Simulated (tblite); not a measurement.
## Geometry relaxation, with input and output: C₅H₉NOSi

C₅H₉NOSi, computed with GFN2-xTB geometry optimisation, gas phase (tblite 0.8.0).

It belongs to a series of runs on one base structure; here: H on Si replaced by CH3.

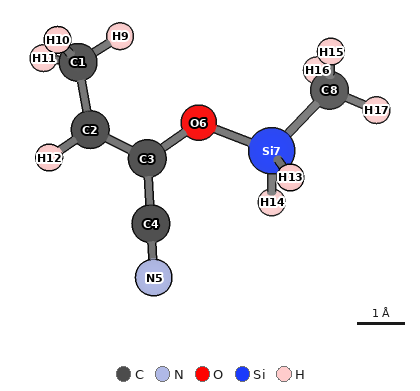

Fig. 1: The input geometry (ball-and-stick view, seen at a tilt; atoms are numbered from 1 in the order of the input).

Results in brief:

```tsv
quantity	value
outcome	converged
total energy	−653.0710 eV
hardware	1 CPU thread, shared host
peak memory	0.16 GiB
```

The input:
```
{"job": {"kind": "relax", "xc": "GFN2-xTB", "basis": "xTB"}, "charge": 0, "multiplicity": 1}
C     -2.612200     0.856000    -0.274500
C     -2.173700    -0.426000     0.324400
C     -0.880200    -0.809800     0.522800
C     -0.629100    -2.078500     1.112900
N     -0.426200    -3.122100     1.615200
O      0.123900     0.058300     0.118600
Si     1.753800    -0.259800     0.280000
C      2.824700     1.112700    -0.347000
H     -1.786800     1.503800    -0.570300
H     -3.242700     1.407400     0.447900
H     -3.229900     0.654100    -1.163600
H     -2.975100    -1.103000     0.643900
H      2.044500    -0.485800     1.729600
H      2.069400    -1.509100    -0.461300
H      2.619900     2.049500     0.188400
H      2.631900     1.291400    -1.402200
H      3.880800     0.873000    -0.228600
```

The first line tells a small driver script what to run in tblite; the rest is the geometry in Å.

Launch command:
```bash
OMP_NUM_THREADS=1 python <driver script> task.json out
```

Output:
```
step      E/eV     max force
  0    -652.81528    3.335
  1    -652.67133   10.195
  2    -652.94912    1.107
  3    -652.97220    0.633
  4    -652.99490    0.326
  5    -653.00502    0.237
  6    -653.01060    0.217
  7    -653.01746    0.222
  8    -653.02087    0.140
  9    -653.02310    0.115
 10    -653.02479    0.106
 11    -653.02701    0.159
 12    -653.02992    0.168
 13    -653.03339    0.171
 14    -653.03652    0.153
 15    -653.03883    0.112
 16    -653.04062    0.106
 17    -653.04241    0.121
 18    -653.04424    0.128
 19    -653.04594    0.136
 20    -653.04751    0.105
 21    -653.04896    0.123
 22    -653.05025    0.099
 23    -653.05138    0.073
 24    -653.05230    0.070
 25    -653.05296    0.058
 26    -653.05345    0.056
 27    -653.05395    0.052
 28    -653.05459    0.066
 29    -653.05538    0.079
 30    -653.05624    0.090
 31    -653.05712    0.072
 32    -653.05807    0.079
 33    -653.05918    0.092
 34    -653.06039    0.093
 35    -653.06157    0.098
 36    -653.06271    0.084
 37    -653.06389    0.078
 38    -653.06494    0.083
 39    -653.06566    0.055
 40    -653.06618    0.058
 41    -653.06667    0.055
 42    -653.06726    0.060
 43    -653.06799    0.068
 44    -653.06878    0.076
 45    -653.06952    0.080
 46    -653.07014    0.065
 47    -653.07054    0.044
 48    -653.07077    0.031
 49    -653.07090    0.027
 50    -653.07097    0.021
 51    -653.07102    0.015
 52    -653.07104    0.010
```

Trajectory as extended XYZ (Å, eV, eV/Å), 6 of the 53 frames kept, from step=0 to step=52:
```
17
Properties=species:S:1:pos:R:3:forces:R:3 step=0 energy=-652.81528
C    -2.6122    0.8560   -0.2745   -0.3850   0.3610  -0.0780
C    -2.1737   -0.4260    0.3244    0.5700  -0.6930   0.4090
C    -0.8802   -0.8098    0.5228   -0.6980   0.9650  -0.5490
C    -0.6291   -2.0785    1.1129    0.8310  -2.2980   1.1780
N    -0.4262   -3.1221    1.6152   -0.6330   2.9400  -1.4410
O     0.1239    0.0583    0.1186    0.2950  -1.0280   0.4910
Si    1.7538   -0.2598    0.2800   -0.5390  -1.2690   0.7510
C     2.8247    1.1127   -0.3470    0.0180   1.0070  -0.2370
H    -1.7868    1.5038   -0.5703    0.0270  -0.2210   0.1020
H    -3.2427    1.4074    0.4479    0.2210  -0.2500  -0.3090
H    -3.2299    0.6541   -1.1636    0.1400   0.0670   0.2850
H    -2.9751   -1.1030    0.6439    0.4300   0.2320  -0.1290
H     2.0445   -0.4858    1.7296   -0.1620   0.0740  -0.4150
H     2.0694   -1.5091   -0.4613   -0.1510   0.2640   0.1330
H     2.6199    2.0495    0.1884    0.1850  -0.2540  -0.2190
H     2.6319    1.2914   -1.4022    0.1320   0.1000   0.0100
H     3.8808    0.8730   -0.2286   -0.2800   0.0010   0.0170
17
Properties=species:S:1:pos:R:3:forces:R:3 step=10 energy=-653.02479
C    -2.6190    0.8617   -0.2759    0.0190  -0.0100   0.0040
C    -2.1647   -0.4186    0.3262    0.0730  -0.0070   0.0080
C    -0.8812   -0.7732    0.5022   -0.0300   0.0040  -0.0050
C    -0.6258   -2.0367    1.0985    0.0880   0.0540  -0.0250
N    -0.4315   -3.0586    1.5821   -0.0130   0.0160  -0.0090
O     0.1695    0.0087    0.1420   -0.0060  -0.0400   0.0260
Si    1.7722   -0.3273    0.3178   -0.0510   0.0000  -0.0090
C     2.7766    1.1287   -0.3555   -0.0270  -0.0390   0.0240
H    -1.7650    1.4727   -0.5557   -0.0340   0.0170  -0.0080
H    -3.2407    1.4043    0.4374    0.0280   0.0190  -0.0330
H    -3.2297    0.6592   -1.1566    0.0260   0.0360   0.0060
H    -2.9313   -1.1125    0.6462    0.0640   0.0240  -0.0110
H     2.0407   -0.5026    1.7505    0.0160  -0.0510  -0.0640
H     2.0649   -1.5361   -0.4625    0.0130   0.0120   0.0840
H     2.6118    2.0604    0.1770   -0.0910  -0.0410  -0.0010
H     2.6244    1.3152   -1.4142   -0.0860  -0.0280   0.0350
H     3.8219    0.8667   -0.2233    0.0130   0.0350  -0.0210
17
Properties=species:S:1:pos:R:3:forces:R:3 step=21 energy=-653.04896
C    -2.5906    0.8815   -0.2851   -0.0140   0.0150  -0.0070
C    -2.1326   -0.3967    0.3176    0.0140   0.0110  -0.0060
C    -0.8518   -0.7515    0.4939   -0.0160  -0.0190   0.0110
C    -0.5934   -2.0125    1.0875   -0.0100  -0.0140   0.0040
N    -0.4069   -3.0363    1.5689    0.0190  -0.0530   0.0260
O     0.2029    0.0210    0.1401    0.0290  -0.0730   0.0330
Si    1.7868   -0.3746    0.3388    0.0450   0.0430  -0.0330
C     2.7141    1.1174   -0.3517    0.0090  -0.0170   0.0190
H    -1.7465    1.5034   -0.5707    0.0100  -0.0250   0.0130
H    -3.2134    1.4224    0.4272    0.0030   0.0260  -0.0060
H    -3.2018    0.6762   -1.1638    0.0020   0.0210  -0.0170
H    -2.8913   -1.0972    0.6396   -0.0020   0.0440  -0.0190
H     2.0639   -0.5847    1.7613   -0.0030   0.0140   0.0170
H     2.0834   -1.6021   -0.4042   -0.0080   0.0110  -0.0150
H     2.4879    2.0279    0.1984   -0.0270  -0.0400  -0.1100
H     2.5018    1.2802   -1.4061   -0.0140   0.0500   0.1110
H     3.7806    0.9375   -0.2553   -0.0380   0.0090  -0.0200
17
Properties=species:S:1:pos:R:3:forces:R:3 step=31 energy=-653.05712
C    -2.5626    0.8984   -0.2932   -0.0040   0.0010   0.0010
C    -2.1255   -0.3883    0.3141   -0.0130   0.0010  -0.0080
C    -0.8558   -0.7767    0.5049    0.0120   0.0190   0.0050
C    -0.6042   -2.0403    1.1000   -0.0400  -0.0100  -0.0010
N    -0.3884   -3.0598    1.5791   -0.0210   0.0020   0.0010
O     0.2171   -0.0259    0.1629   -0.0010   0.0370  -0.0200
Si    1.8062   -0.3971    0.3508   -0.0040   0.0130  -0.0050
C     2.6807    1.1223   -0.3530   -0.0290  -0.0290   0.0120
H    -1.7130    1.5138   -0.5755    0.0370  -0.0440   0.0210
H    -3.1878    1.4509    0.4085    0.0390  -0.0010   0.0510
H    -3.1763    0.7085   -1.1741    0.0420  -0.0410  -0.0280
H    -2.9020   -1.0714    0.6284   -0.0280   0.0130  -0.0070
H     2.0864   -0.5956    1.7769    0.0180   0.0040  -0.0460
H     2.1039   -1.6173   -0.4063    0.0210   0.0340   0.0250
H     2.4225    2.0272    0.1907    0.0200  -0.0310  -0.0260
H     2.4367    1.2819   -1.4000    0.0160   0.0010   0.0400
H     3.7550    0.9815   -0.2780   -0.0640   0.0310  -0.0120
17
Properties=species:S:1:pos:R:3:forces:R:3 step=42 energy=-653.06726
C    -2.4856    0.9121   -0.2989   -0.0030   0.0130  -0.0060
C    -2.1296   -0.3930    0.3164    0.0210  -0.0010  -0.0020
C    -0.8738   -0.8151    0.5249    0.0430  -0.0100   0.0090
C    -0.6430   -2.0806    1.1191   -0.0030  -0.0410   0.0150
N    -0.4253   -3.1005    1.5964   -0.0310  -0.0220   0.0120
O     0.2139   -0.0815    0.1913    0.0150   0.0220  -0.0130
Si    1.8119   -0.4115    0.3582   -0.0160  -0.0480   0.0320
C     2.6007    1.1422   -0.3630   -0.0220  -0.0200   0.0050
H    -1.5934    1.4747   -0.5562    0.0270   0.0010   0.0000
H    -3.0932    1.4959    0.3913   -0.0040   0.0250   0.0280
H    -3.0810    0.7502   -1.1965   -0.0030  -0.0040  -0.0360
H    -2.9453   -1.0373    0.6108    0.0280  -0.0250   0.0130
H     2.1502   -0.6017    1.7728   -0.0420   0.0110  -0.0360
H     2.1695   -1.6147   -0.3998   -0.0430   0.0240   0.0110
H     2.3122    2.0339    0.1833    0.0140   0.0280   0.0160
H     2.3253    1.2883   -1.4020    0.0120   0.0110  -0.0340
H     3.6795    1.0505   -0.3119    0.0080   0.0360  -0.0120
17
Properties=species:S:1:pos:R:3:forces:R:3 step=52 energy=-653.07104
C    -2.4467    0.9124   -0.2987    0.0000   0.0000   0.0000
C    -2.1208   -0.4004    0.3196    0.0050  -0.0020  -0.0010
C    -0.8696   -0.8337    0.5338    0.0050   0.0010   0.0000
C    -0.6574   -2.1030    1.1293   -0.0030  -0.0020   0.0000
N    -0.4789   -3.1291    1.6099   -0.0090   0.0020   0.0000
O     0.2137   -0.0967    0.1985    0.0040   0.0000  -0.0010
Si    1.8130   -0.4102    0.3573   -0.0020  -0.0090   0.0030
C     2.5738    1.1569   -0.3707   -0.0030  -0.0030   0.0020
H    -1.5367    1.4524   -0.5449   -0.0010   0.0020  -0.0010
H    -3.0457    1.5115    0.3870   -0.0040  -0.0010   0.0000
H    -3.0334    0.7646   -1.2053   -0.0030   0.0000   0.0020
H    -2.9429   -1.0377    0.6104    0.0000   0.0000   0.0010
H     2.1433   -0.5977    1.7716    0.0050   0.0070   0.0000
H     2.1610   -1.6137   -0.4012    0.0030   0.0040  -0.0040
H     2.2758    2.0446    0.1791   -0.0030   0.0030   0.0030
H     2.2893    1.3004   -1.4087   -0.0030  -0.0010  -0.0030
H     3.6552    1.0914   -0.3307    0.0090  -0.0010   0.0000
```

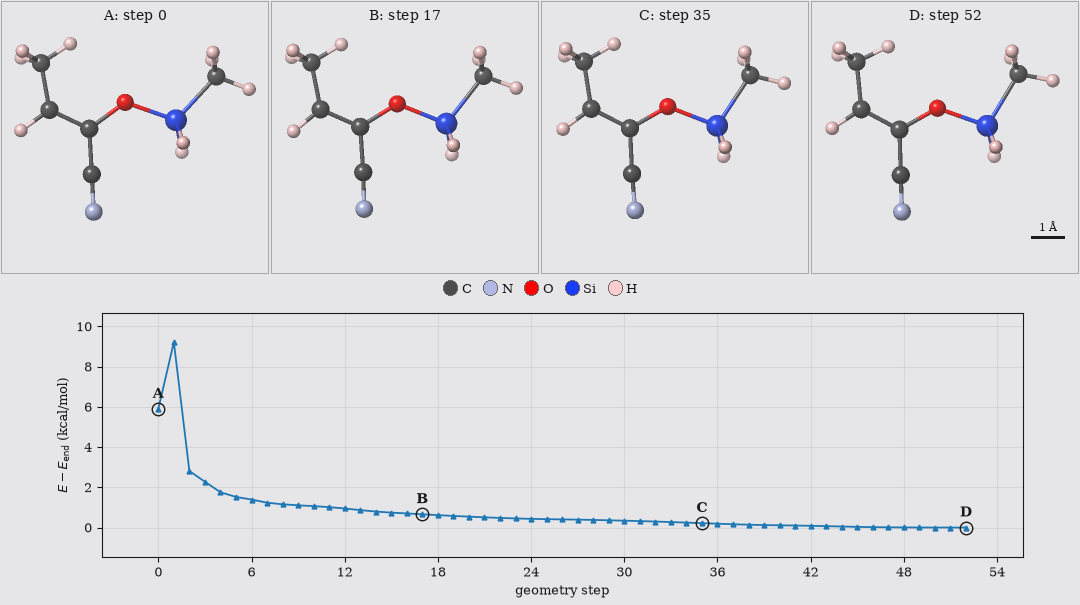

Fig. 2: Frames of the relaxation (ball-and-stick view, seen on its broad side) above the curves, on which the letters mark them (steps are counted from 0).

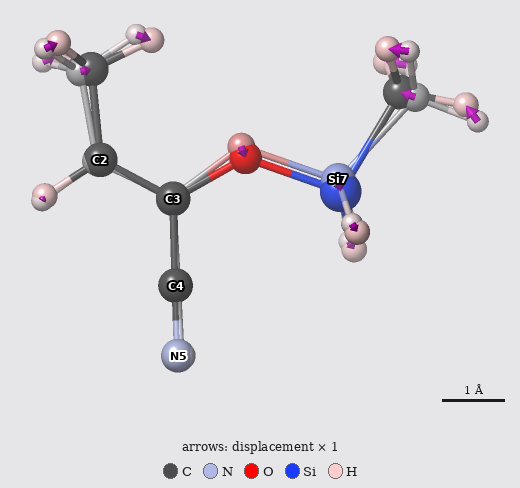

Fig. 3: Start (faint) and end (solid) with the displacements as pink arrows, at true length (ball-and-stick view, seen on its broad side). The two geometries are laid on each other by the best rigid fit. The largest moves after the best rigid fit, 0.34 Å, are those of H15 and H16. By element the largest moves are H 0.34 Å, C 0.26 Å, O 0.20 Å, Si 0.18 Å, N 0.05 Å. Among the contacts that change: Si7–C8 1.850 → 1.888 Å, C3–O6 1.388 → 1.352 Å, Si7–H13 1.496 → 1.464 Å, O6–Si7 1.668 → 1.637 Å. Among the angles that change: O6–Si7–C8 113.0° → 101.4°, C3–O6–Si7 124.0° → 130.8°, C4–C3–O6 123.5° → 118.2°. After 52 geometry steps the energy has fallen by 5.90 kcal/mol. The largest force component goes from 2.9 to 0.009 eV/Å. (Atoms are counted from 1 in the order of the input.)

Run time: the GFN2-xTB geometry optimisation behind this (17 atoms in its input) took 0.38 s of wall time on one thread of Arm Neoverse V1. The machine was shared, so the time is rough.
